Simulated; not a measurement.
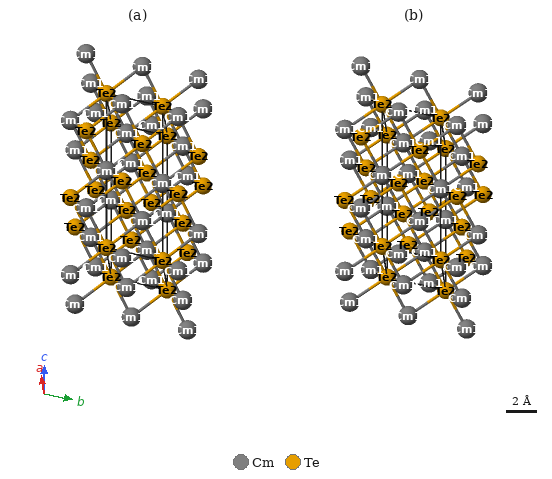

The structure of solid CmTe (built on the CuPt type) (coarse preliminary run) before (left) and after (right) a relaxation, at one scale.

A ball-and-stick model of the conventional cell (3 times the calculation's cell), seen from a free direction. Lengths and directions refer to the drawn axes.

Case: volume 30.795 Å^3/atom.

All numbers below come from an electronic-structure code, DFT PBE+U, scalar-relativistic, plane waves, PAW. Settings: plane-wave cutoff 420 eV; k-point mesh 6 × 6 × 6; occupations gaussian; smearing width 0.05 eV; U Cm 4.0 eV; collinear spin; cell relaxed at fixed volume; force threshold 0.04 eV/Å; at most 40 steps.

**What changed between the two?**

The atoms keep their places relative to the cell (all moves are under 0.005 Å). The drawn cell changes at constant volume: a = b 4.235 → 4.414 Å (+4.2 %), c 11.895 → 10.953 Å (−7.9 %). Among the contacts that change: Cm1–Te2 3.148 → 3.135 Å. Among the angles between lasting bonds that change: Cm1–Te2–Cm1 84.6° → 89.5°, Te2–Cm1–Te2 84.6° → 89.5°, Te2–Cm1–Te2 95.4° → 90.5°. The space group stays R-3m (No. 166). The energy falls by 5.9 meV per atom in 3 accepted moves (4 points after the start). All forces vanish by symmetry, so only the cell relaxes. The pressure goes from 0.66 to 0.73 GPa. At 1 point the geometry stayed and the basis and grid were re-selected for the new cell (energy shift of 0.1 meV per atom at most each time). The run may lie on a higher electronic state than the lowest, so the end point isn't shown to be the ground-state structure. The run took roughly 70 core-seconds on a shared host.
